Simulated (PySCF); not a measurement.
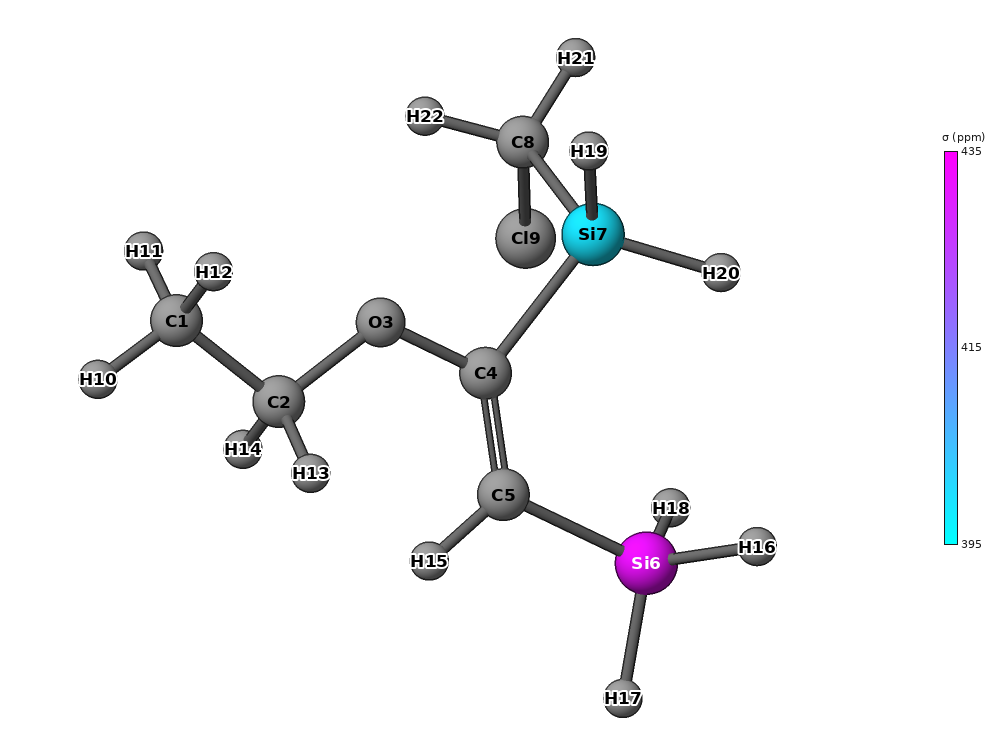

Atoms are coloured by their isotropic NMR shieldings (Si only, the others grey). The computed structure is the end point of a GFN2-xTB optimisation. No frequency run is at hand to confirm it as a minimum. Properties computed with GIAO PBE0/pcSseg-1 NMR shielding, non-relativistic, gas phase (PySCF 2.14.0).

Give the isotropic NMR shieldings of the Si atoms atom by atom.

```tsv
atom	σ (ppm)
Si6	432.1
Si7	399.1
```

The geometry is semi-empirical. Around Si such bond lengths and angles can be off by a tenth of an ångström or more and by several degrees, and values that hang on the shape move with them.

The PBE0/pcSseg-1 NMR shielding run behind this (22 atoms in its input) needed 1.9 min of wall time on one thread of Arm Neoverse N1, with a peak memory of 1 GiB. The host was shared, so the time is rough.
